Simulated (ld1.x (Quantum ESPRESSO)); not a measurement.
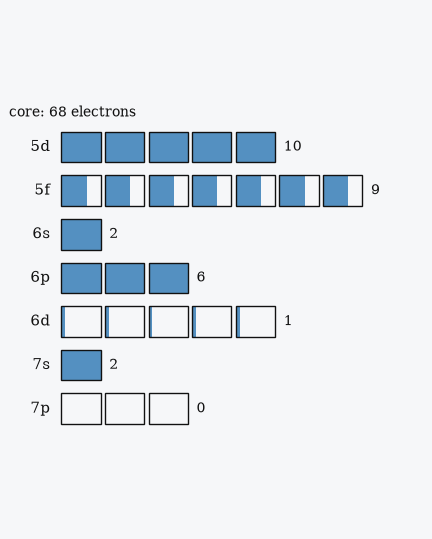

The valence shells of the reference configuration: a box for each of the 2l + 1 orbitals, shaded by the share of the shell that is filled, with the electron count at the right.

## Pseudopotential generation for Cf (part 1 of 2)

System: californium (Cf, Z = 98), core [Xe] 4f14, reference valence 5d10 5f9 6s2 6p6 6d1 7s2 7p0, valence charge 30.
Method: TM potential, PBEsol, non-relativistic, made with ld1.x (Quantum ESPRESSO) 7.5.

**The input**
```
 &input
   title='Cf', zed=98., rel=0, dft='PBESOL', iswitch=3,
   config='[Rn] 5f9 6d1 7s2 7p0',
   nld=4, rlderiv=2.50, eminld=-12.0, emaxld=5.0, deld=0.04
 /
 &inputp
   pseudotype=2, tm=.true., lloc=-2, rcloc=0.48,
   nlcc=.true., new_core_ps=.true., rcore=0.55,
   file_pseudopw='Cf.UPF', file_wfcaegen='ae.wfc', file_wfcncgen='nc.wfc', file_beta='beta', file_chi='chi'
 /
4
6S  1  0   2.00   0.00  1.94  1.94  0.0
6P  2  1   6.00   0.00  2.28  2.28  0.0
5D  3  2  10.00   0.00  0.64  0.64  0.0
5F  4  3   9.00   0.00  0.78  0.78  0.0
 &test
   configts(1)='5d10 5f9 6s2 6p6 6d1 7s2 7p0'
 /
```

**Input of the test run**
```
 &input
   title='Cf', zed=98., rel=0, dft='PBESOL', iswitch=2,
   config='[Rn] 5f9 6d1 7s2 7p0'
 /
 &test
   file_pseudo='Cf.UPF', nconf=8,
   configts(1)='5d10 5f9 6s2 6p6 6d1 7s2 7p0',
   configts(2)='5d10 5f10 6s2 6p6 6d0 7s2 7p0',
   configts(3)='5d10 5f10 6s2 6p6 6d0 7s1 7p0',
   configts(4)='5d10 5f10 6s2 6p6 6d0 7s0 7p0',
   configts(5)='5d10 5f10 6s1 6p6 6d0 7s2 7p0',
   configts(6)='5d10 5f11 6s2 6p6 6d0 7s0 7p0',
   configts(7)='5d10 5f10 6s2 6p6 6d1 7s1 7p0',
   configts(8)='5d10 5f10 6s2 6p6 6d0.5 7s1.5 7p0'
 /
```

Hardware: 1 CPU thread, shared host.

Run as:
```bash
ld1.x < Cf.in > Cf.out
```

**Log**
```
     Program LD1 v.7.5
     --------------------------- All-electron run ----------------------------

     Cf

     atomic number is 98.00
     dft =PBESOL   lsd =0 sic =0 latt =0  beta=0.20 tr2=1.0E-14
     Exchange-correlation= PBESOL
                           (   1   4  10   8   0   0   0)
     mesh =1297 r(mesh) = 100.99111 a.u. xmin = -7.00 dx = 0.01250
     1 Ry =  13.60569312 eV

     n l     nl                  e(Ry)          e(Ha)          e(eV)
     1 0     1S 1( 2.00)     -8417.2933     -4208.6467   -114523.1097
     2 0     2S 1( 2.00)     -1478.9714      -739.4857    -20122.4317
     2 1     2P 1( 6.00)     -1434.1541      -717.0771    -19512.6610
     3 0     3S 1( 2.00)      -380.5474      -190.2737     -5177.6115
     3 1     3P 1( 6.00)      -358.2902      -179.1451     -4874.7863
     4 0     4S 1( 2.00)       -99.1934       -49.5967     -1349.5944
     4 1     4P 1( 6.00)       -88.6821       -44.3410     -1206.5808
     3 2     3D 1(10.00)      -316.6627      -158.3313     -4308.4151
     5 0     5S 1( 2.00)       -21.8176       -10.9088      -296.8442
     5 1     5P 1( 6.00)       -17.5743        -8.7871      -239.1101
     4 2     4D 1(10.00)       -69.0075       -34.5038      -938.8955
     6 0     6S 1( 2.00)        -3.0268        -1.5134       -41.1820
     5 2     5D 1(10.00)       -10.0580        -5.0290      -136.8464
     4 3     4F 1(14.00)       -41.5485       -20.7743      -565.2962
     6 1     6P 1( 6.00)        -1.8489        -0.9244       -25.1549
     5 3     5F 1( 9.00)        -1.2635        -0.6317       -17.1902
     6 2     6D 1( 1.00)        -0.2642        -0.1321        -3.5944
     7 0     7S 1( 2.00)        -0.2675        -0.1338        -3.6399
     7 1     7P 1( 0.00)        -0.1048        -0.0524        -1.4256

     final scf error:  5.9E-15 reached in 113 iterations

     Etot =  -59632.016580 Ry,  -29816.008290 Ha, -811334.917887 eV

     Ekin =   59619.688622 Ry,   29809.844311 Ha,  811167.187480 eV
     Encl = -141478.489752 Ry,  -70739.244876 Ha,-1924912.915067 eV
     Eh   =   23181.244404 Ry,   11590.622202 Ha,  315396.897572 eV
     Exc  =    -954.459854 Ry,    -477.229927 Ha,  -12986.087872 eV

     normalization and overlap integrals

     s(1S/1S) =  1.000000  <r> =   0.0154  <r2> =    0.0003  r(max) =   0.0102
     s(2S/2S) =  1.000000  <r> =   0.0644  <r2> =    0.0049  r(max) =   0.0552
     s(2P/2P) =  1.000000  <r> =   0.0543  <r2> =    0.0036  r(max) =   0.0430
     s(3S/3S) =  1.000000  <r> =   0.1596  <r2> =    0.0290  r(max) =   0.1481
     s(3P/3P) =  1.000000  <r> =   0.1511  <r2> =    0.0263  r(max) =   0.1391
     s(4S/4S) =  1.000000  <r> =   0.3367  <r2> =    0.1274  r(max) =   0.3214
     s(4P/4P) =  1.000000  <r> =   0.3350  <r2> =    0.1270  r(max) =   0.3174
     s(3D/3D) =  1.000000  <r> =   0.1305  <r2> =    0.0198  r(max) =   0.1083
     s(5S/5S) =  1.000000  <r> =   0.6823  <r2> =    0.5196  r(max) =   0.6473
     s(5P/5P) =  1.000000  <r> =   0.7071  <r2> =    0.5605  r(max) =   0.6637
     s(4D/4D) =  1.000000  <r> =   0.3288  <r2> =    0.1239  r(max) =   0.3058
     s(6S/6S) =  1.000000  <r> =   1.5359  <r2> =    2.6355  r(max) =   1.3875
     s(5D/5D) =  1.000000  <r> =   0.7735  <r2> =    0.6783  r(max) =   0.7065
     s(4F/4F) =  1.000000  <r> =   0.3110  <r2> =    0.1121  r(max) =   0.2567
     s(6P/6P) =  1.000000  <r> =   1.7292  <r2> =    3.3682  r(max) =   1.5144
     s(5F/5F) =  1.000000  <r> =   1.0515  <r2> =    1.3284  r(max) =   0.8311
     s(6D/6D) =  1.000000  <r> =   2.7984  <r2> =    9.4072  r(max) =   2.0700
     s(7S/7S) =  1.000000  <r> =   4.4228  <r2> =   22.0739  r(max) =   3.8192
     s(7P/7P) =  1.000000  <r> =   5.7741  <r2> =   38.1298  r(max) =   4.8430

     ------------------------ End of All-electron run ------------------------

     --------------------- Generating NC pseudopotential ---------------------

      Generating local potential from pseudized AE potential:
      Matching radius rcloc =   0.4800
      Enforcing V''(0)=0 (lloc=-2)

      Local pseudo, rcloc= 0.480 Estimated cut-off energy=   133.89 Ry

      Computing core charge for nlcc:

       r > 0.55 : true rho core
      Core charge pseudized with two Bessel functions
      Integrated core pseudo-charge :  34.21

      Wfc   6S  rcut= 1.945  Using Troullier-Martins method

      Wfc   6P  rcut= 2.259  Using Troullier-Martins method

      Wfc   5D  rcut= 0.647  Using Troullier-Martins method

      Wfc   5F  rcut= 0.771  Using Troullier-Martins method

     ------------------- End of pseudopotential generation -------------------

     --------------------------- All-electron run ----------------------------

     Cf

     atomic number is 98.00
     dft =PBESOL   lsd =0 sic =0 latt =0  beta=0.20 tr2=1.0E-14
     Exchange-correlation= PBESOL
                           (   1   4  10   8   0   0   0)
     mesh =1297 r(mesh) = 100.99111 a.u. xmin = -7.00 dx = 0.01250
     1 Ry =  13.60569312 eV

     n l     nl                  e(Ry)          e(Ha)          e(eV)
     1 0     1S 1( 2.00)     -8417.2933     -4208.6467   -114523.1097
     2 0     2S 1( 2.00)     -1478.9714      -739.4857    -20122.4317
     2 1     2P 1( 6.00)     -1434.1541      -717.0771    -19512.6610
     3 0     3S 1( 2.00)      -380.5474      -190.2737     -5177.6115
     3 1     3P 1( 6.00)      -358.2902      -179.1451     -4874.7863
     4 0     4S 1( 2.00)       -99.1934       -49.5967     -1349.5944
     4 1     4P 1( 6.00)       -88.6821       -44.3410     -1206.5808
     3 2     3D 1(10.00)      -316.6627      -158.3313     -4308.4151
     5 0     5S 1( 2.00)       -21.8176       -10.9088      -296.8442
     5 1     5P 1( 6.00)       -17.5743        -8.7871      -239.1101
     4 2     4D 1(10.00)       -69.0075       -34.5038      -938.8955
     6 0     6S 1( 2.00)        -3.0268        -1.5134       -41.1820
     5 2     5D 1(10.00)       -10.0580        -5.0290      -136.8464
     4 3     4F 1(14.00)       -41.5485       -20.7743      -565.2962
     6 1     6P 1( 6.00)        -1.8489        -0.9244       -25.1549
     5 3     5F 1( 9.00)        -1.2635        -0.6317       -17.1902
     6 2     6D 1( 1.00)        -0.2642        -0.1321        -3.5944
     7 0     7S 1( 2.00)        -0.2675        -0.1338        -3.6399
     7 1     7P 1( 0.00)        -0.1048        -0.0524        -1.4256

     final scf error:  5.9E-15 reached in 113 iterations

     Etot =  -59632.016580 Ry,  -29816.008290 Ha, -811334.917887 eV

     Ekin =   59619.688622 Ry,   29809.844311 Ha,  811167.187480 eV
     Encl = -141478.489752 Ry,  -70739.244876 Ha,-1924912.915067 eV
     Eh   =   23181.244404 Ry,   11590.622202 Ha,  315396.897572 eV
     Exc  =    -954.459854 Ry,    -477.229927 Ha,  -12986.087872 eV

     normalization and overlap integrals

     s(1S/1S) =  1.000000  <r> =   0.0154  <r2> =    0.0003  r(max) =   0.0102
     s(2S/2S) =  1.000000  <r> =   0.0644  <r2> =    0.0049  r(max) =   0.0552
     s(2P/2P) =  1.000000  <r> =   0.0543  <r2> =    0.0036  r(max) =   0.0430
     s(3S/3S) =  1.000000  <r> =   0.1596  <r2> =    0.0290  r(max) =   0.1481
     s(3P/3P) =  1.000000  <r> =   0.1511  <r2> =    0.0263  r(max) =   0.1391
     s(4S/4S) =  1.000000  <r> =   0.3367  <r2> =    0.1274  r(max) =   0.3214
     s(4P/4P) =  1.000000  <r> =   0.3350  <r2> =    0.1270  r(max) =   0.3174
     s(3D/3D) =  1.000000  <r> =   0.1305  <r2> =    0.0198  r(max) =   0.1083
     s(5S/5S) =  1.000000  <r> =   0.6823  <r2> =    0.5196  r(max) =   0.6473
     s(5P/5P) =  1.000000  <r> =   0.7071  <r2> =    0.5605  r(max) =   0.6637
     s(4D/4D) =  1.000000  <r> =   0.3288  <r2> =    0.1239  r(max) =   0.3058
     s(6S/6S) =  1.000000  <r> =   1.5359  <r2> =    2.6355  r(max) =   1.3875
     s(5D/5D) =  1.000000  <r> =   0.7735  <r2> =    0.6783  r(max) =   0.7065
     s(4F/4F) =  1.000000  <r> =   0.3110  <r2> =    0.1121  r(max) =   0.2567
     s(6P/6P) =  1.000000  <r> =   1.7292  <r2> =    3.3682  r(max) =   1.5144
     s(5F/5F) =  1.000000  <r> =   1.0515  <r2> =    1.3284  r(max) =   0.8311
     s(6D/6D) =  1.000000  <r> =   2.7984  <r2> =    9.4072  r(max) =   2.0700
     s(7S/7S) =  1.000000  <r> =   4.4228  <r2> =   22.0739  r(max) =   3.8192
     s(7P/7P) =  1.000000  <r> =   5.7741  <r2> =   38.1298  r(max) =   4.8430

     ------------------------ End of All-electron run ------------------------

     Computing logarithmic derivative in   2.51256
     Computing logarithmic derivative in   2.51256
     Computing the partial wave expansion
     R is outside the sphere for l=    0 j= 0.00
     R is outside the sphere for l=    1 j= 0.00
     R is outside the sphere for l=    2 j= 0.00
     R is outside the sphere for l=    3 j= 0.00

     ---------------------- Testing the pseudopotential ----------------------

     Cf

     atomic number is 98.00   valence charge is 30.00
     dft =PBESOL   lsd =0 sic =0 latt =0  beta=0.20 tr2=1.0E-14
     mesh =1297 r(mesh) = 100.99111 xmin = -7.00 dx = 0.01250

     n l     nl             e AE (Ry)        e PS (Ry)    De AE-PS (Ry)
     3 2     5D   1(10.00)      -10.05803      -10.05802       -0.00000
     4 3     5F   1( 9.00)       -1.26346       -1.26346       -0.00000
     1 0     6S   1( 2.00)       -3.02682       -3.02682        0.00000
     2 1     6P   1( 6.00)       -1.84885       -1.84885       -0.00000
     4 2     6D   1( 1.00)       -0.26419       -0.32443        0.06025  !
     2 0     7S   1( 2.00)       -0.26753       -0.27567        0.00814  !
     3 1     7P   1( 0.00)       -0.10478       -0.10471       -0.00007

     eps = 4.0E-15  iter = 19

     Etot =  -59632.016580 Ry,  -29816.008290 Ha, -811334.917887 eV
     Etotps =  -916.767713 Ry,    -458.383857 Ha,  -12473.260168 eV

     Ekin =     393.406553 Ry,     196.703276 Ha,    5352.568826 eV
     Encl =   -1890.771961 Ry,    -945.385981 Ha,  -25725.263072 eV
     Ehrt =     644.174233 Ry,     322.087117 Ha,    8764.436935 eV
     Ecxc =    -222.641650 Ry,    -111.320825 Ha,   -3029.193961 eV
     (Ecc =    -153.025150 Ry,     -76.512575 Ha,   -2082.013231 eV)
     Epseu=     159.065112 Ry,      79.532556 Ha,    2164.191104 eV

     ---------------------- End of pseudopotential test ----------------------
```

**Output of the test run (extracts)**
```
     ---------------------- Testing the pseudopotential ----------------------

     Cf

     atomic number is 98.00   valence charge is 30.00
     dft =PBESOL   lsd =0 sic =0 latt =0  beta=0.20 tr2=1.0E-14
     mesh =1297 r(mesh) = 100.99111 xmin = -7.00 dx = 0.01250

     n l     nl             e AE (Ry)        e PS (Ry)    De AE-PS (Ry)
     3 2     5D   1(10.00)      -10.05803      -10.05802       -0.00000
     4 3     5F   1( 9.00)       -1.26346       -1.26346       -0.00000
     1 0     6S   1( 2.00)       -3.02682       -3.02682        0.00000
     2 1     6P   1( 6.00)       -1.84885       -1.84885        0.00000
     4 2     6D   1( 1.00)       -0.26419       -0.32443        0.06025  !
     2 0     7S   1( 2.00)       -0.26753       -0.27567        0.00814  !
     3 1     7P   1( 0.00)       -0.10478       -0.10471       -0.00007

     eps = 1.9E-15  iter = 19

     Etot =  -59632.016582 Ry,  -29816.008291 Ha, -811334.917922 eV
     Etotps =  -916.767714 Ry,    -458.383857 Ha,  -12473.260187 eV

     Ekin =     393.406551 Ry,     196.703275 Ha,    5352.568801 eV
     Encl =   -1890.771961 Ry,    -945.385981 Ha,  -25725.263069 eV
     Ehrt =     644.174234 Ry,     322.087117 Ha,    8764.436939 eV
     Ecxc =    -222.641650 Ry,    -111.320825 Ha,   -3029.193961 eV
     (Ecc =    -153.025150 Ry,     -76.512575 Ha,   -2082.013231 eV)
     Epseu=     159.065112 Ry,      79.532556 Ha,    2164.191102 eV

     ---------------------- End of pseudopotential test ----------------------

     ---------------------- Testing the pseudopotential ----------------------

     Cf

     atomic number is 98.00   valence charge is 30.00
     dft =PBESOL   lsd =0 sic =0 latt =0  beta=0.20 tr2=1.0E-14
     mesh =1297 r(mesh) = 100.99111 xmin = -7.00 dx = 0.01250

     n l     nl             e AE (Ry)        e PS (Ry)    De AE-PS (Ry)
     3 2     5D   1(10.00)       -9.61458       -0.49286       -9.12172  !
     4 3     5F   1(10.00)       -0.89659       -0.00628       -0.89031  !
     1 0     6S   1( 2.00)       -2.79224       -0.79900       -1.99324  !
     2 1     6P   1( 6.00)       -1.65259       -0.12848       -1.52411  !
     4 2     6D   1( 0.00)       -0.17935       -0.17935        0.00000
     2 0     7S   1( 2.00)       -0.24354       -0.00204       -0.24150  !
     3 1     7P   1( 0.00)       -0.09820       -0.09820        0.00000

     eps = 9.7E-15  iter = 44

     Etot =  -59632.874970 Ry,  -29816.437485 Ha, -811346.596887 eV
     Etotps =  -160.389550 Ry,     -80.194775 Ha,   -2182.211001 eV
     dEtot_ae =      -0.858388 Ry
     dEtot_ps =     756.378164 Ry,   Delta E=    -757.236552 Ry

     Ekin =      -7.364400 Ry,      -3.682200 Ha,    -100.197770 eV
     Encl =       0.000000 Ry,       0.000000 Ha,       0.000000 eV
     Ehrt =       0.000000 Ry,       0.000000 Ha,       0.000000 eV
     Ecxc =    -153.025150 Ry,     -76.512575 Ha,   -2082.013231 eV
     (Ecc =    -153.025150 Ry,     -76.512575 Ha,   -2082.013231 eV)

     ---------------------- End of pseudopotential test ----------------------

     ---------------------- Testing the pseudopotential ----------------------

     Cf

     atomic number is 98.00   valence charge is 30.00
     dft =PBESOL   lsd =0 sic =0 latt =0  beta=0.20 tr2=1.0E-14
     mesh =1297 r(mesh) = 100.99111 xmin = -7.00 dx = 0.01250

     n l     nl             e AE (Ry)        e PS (Ry)    De AE-PS (Ry)
     3 2     5D   1(10.00)      -10.04389       -1.67531       -8.36858  !
     4 3     5F   1(10.00)       -1.32543       -0.08745       -1.23798  !
     1 0     6S   1( 2.00)       -3.22047       -2.87130       -0.34916  !
     2 1     6P   1( 6.00)       -2.07878       -2.18867        0.10988  !
     4 2     6D   1( 0.00)       -0.56867       -0.56867        0.00000
     2 0     7S   1( 1.00)       -0.56994       -0.01061       -0.55933  !
     3 1     7P   1( 0.00)       -0.38320       -0.38320        0.00000

     eps = 7.9E-15  iter = 59

     Etot =  -59632.470903 Ry,  -29816.235452 Ha, -811341.099275 eV
     Etotps =  -189.537951 Ry,     -94.768976 Ha,   -2578.795199 eV
     dEtot_ae =      -0.454321 Ry
     dEtot_ps =     727.229763 Ry,   Delta E=    -727.684084 Ry

     Ekin =     -36.512801 Ry,     -18.256401 Ha,    -496.781968 eV
     Encl =       0.000000 Ry,       0.000000 Ha,       0.000000 eV
     Ehrt =       0.000000 Ry,       0.000000 Ha,       0.000000 eV
     Ecxc =    -153.025150 Ry,     -76.512575 Ha,   -2082.013231 eV
     (Ecc =    -153.025150 Ry,     -76.512575 Ha,   -2082.013231 eV)

     ---------------------- End of pseudopotential test ----------------------

     ---------------------- Testing the pseudopotential ----------------------

     Cf

     atomic number is 98.00   valence charge is 30.00
     dft =PBESOL   lsd =0 sic =0 latt =0  beta=0.20 tr2=1.0E-14
     mesh =1297 r(mesh) = 100.99111 xmin = -7.00 dx = 0.01250

     n l     nl             e AE (Ry)        e PS (Ry)    De AE-PS (Ry)
     3 2     5D   1(10.00)      -10.54641       -2.61591       -7.93050  !
     4 3     5F   1(10.00)       -1.82702       -0.07373       -1.75329  !
     1 0     6S   1( 2.00)       -3.72056       -4.57324        0.85268  !
     2 1     6P   1( 6.00)       -2.57428       -3.44248        0.86820  !
     4 2     6D   1( 0.00)       -1.01485       -1.01485        0.00000
     2 0     7S   1( 0.00)       -0.91569       -0.91569        0.00000
     3 1     7P   1( 0.00)       -0.67723       -0.67723        0.00000

     eps = 3.3E-16  iter = 34

     Etot =  -59631.727495 Ry,  -29815.863748 Ha, -811330.984694 eV
     Etotps =  -209.722964 Ry,    -104.861482 Ha,   -2853.426293 eV
     dEtot_ae =       0.289087 Ry
     dEtot_ps =     707.044750 Ry,   Delta E=    -706.755663 Ry

     Ekin =     -56.697814 Ry,     -28.348907 Ha,    -771.413061 eV
     Encl =       0.000000 Ry,       0.000000 Ha,       0.000000 eV
     Ehrt =       0.000000 Ry,       0.000000 Ha,       0.000000 eV
     Ecxc =    -153.025150 Ry,     -76.512575 Ha,   -2082.013231 eV
     (Ecc =    -153.025150 Ry,     -76.512575 Ha,   -2082.013231 eV)

     ---------------------- End of pseudopotential test ----------------------

     ---------------------- Testing the pseudopotential ----------------------

     Cf

     atomic number is 98.00   valence charge is 30.00
     dft =PBESOL   lsd =0 sic =0 latt =0  beta=0.20 tr2=1.0E-14
     mesh =1297 r(mesh) = 100.99111 xmin = -7.00 dx = 0.01250

     n l     nl             e AE (Ry)        e PS (Ry)    De AE-PS (Ry)
     3 2     5D   1(10.00)      -10.47879      -10.51719        0.03840  !
     4 3     5F   1(10.00)       -1.74130       -1.78099        0.03970  !
     1 0     6S   1( 1.00)       -3.58643       -3.62452        0.03810  !
     2 1     6P   1( 6.00)       -2.41232       -2.44841        0.03609  !
     4 2     6D   1( 0.00)       -0.78747       -0.88230        0.09483  !
     2 0     7S   1( 2.00)       -0.68345       -0.71317        0.02972  !
     3 1     7P   1( 0.00)       -0.46206       -0.47948        0.01742  !

     eps = 6.9E-15  iter = 15

     Etot =  -59629.693871 Ry,  -29814.846936 Ha, -811303.315828 eV
     Etotps =  -914.367567 Ry,    -457.183783 Ha,  -12440.604514 eV
     dEtot_ae =       2.322711 Ry
     dEtot_ps =       2.400148 Ry,   Delta E=      -0.077437 Ry

     Ekin =     402.418169 Ry,     201.209084 Ha,    5475.178109 eV
     Encl =   -1877.792869 Ry,    -938.896435 Ha,  -25548.673528 eV
     Ehrt =     628.937761 Ry,     314.468881 Ha,    8557.134170 eV
     Ecxc =    -222.411328 Ry,    -111.205664 Ha,   -3026.060282 eV
     (Ecc =    -153.025150 Ry,     -76.512575 Ha,   -2082.013231 eV)
     Epseu=     154.480701 Ry,      77.240351 Ha,    2101.817017 eV

     ---------------------- End of pseudopotential test ----------------------

     ---------------------- Testing the pseudopotential ----------------------

     Cf

     atomic number is 98.00   valence charge is 30.00
     dft =PBESOL   lsd =0 sic =0 latt =0  beta=0.20 tr2=1.0E-14
     mesh =1297 r(mesh) = 100.99111 xmin = -7.00 dx = 0.01250

     n l     nl             e AE (Ry)        e PS (Ry)    De AE-PS (Ry)
     3 2     5D   1(10.00)       -9.43516       -0.51297       -8.92218  !
     4 3     5F   1(11.00)       -0.78652       -0.03120       -0.75532  !
     1 0     6S   1( 2.00)       -2.79213       -6.13585        3.34372  !
     2 1     6P   1( 6.00)       -1.69708       -1.69708        0.00000
     4 2     6D   1( 0.00)       -0.34072       -0.34072        0.00000
     2 0     7S   1( 0.00)       -0.42210       -0.42210        0.00000
     3 1     7P   1( 0.00)       -0.26099       -0.26099        0.00000

     eps = 1.8E-16  iter = 18

     Etot =  -59633.022941 Ry,  -29816.511471 Ha, -811348.610135 eV
     Etotps =  -180.952248 Ry,     -90.476124 Ha,   -2461.980752 eV
     dEtot_ae =      -1.006359 Ry
     dEtot_ps =     735.815467 Ry,   Delta E=    -736.821826 Ry

     Ekin =     -27.927098 Ry,     -13.963549 Ha,    -379.967521 eV
     Encl =       0.000000 Ry,       0.000000 Ha,       0.000000 eV
     Ehrt =       0.000000 Ry,       0.000000 Ha,       0.000000 eV
     Ecxc =    -153.025150 Ry,     -76.512575 Ha,   -2082.013231 eV
     (Ecc =    -153.025150 Ry,     -76.512575 Ha,   -2082.013231 eV)

     ---------------------- End of pseudopotential test ----------------------
```

(Continued in part 2.) Outcome of the run: generated, with a ghost state; 5d isn't converged at 400 Ry in the Bessel test; the pseudo-atom misses its reference levels by up to 0.82 eV (6d, which has no pseudo-wave of its own).

Cost: the run behind this took 14 s of wall time on one thread (processor not recorded).
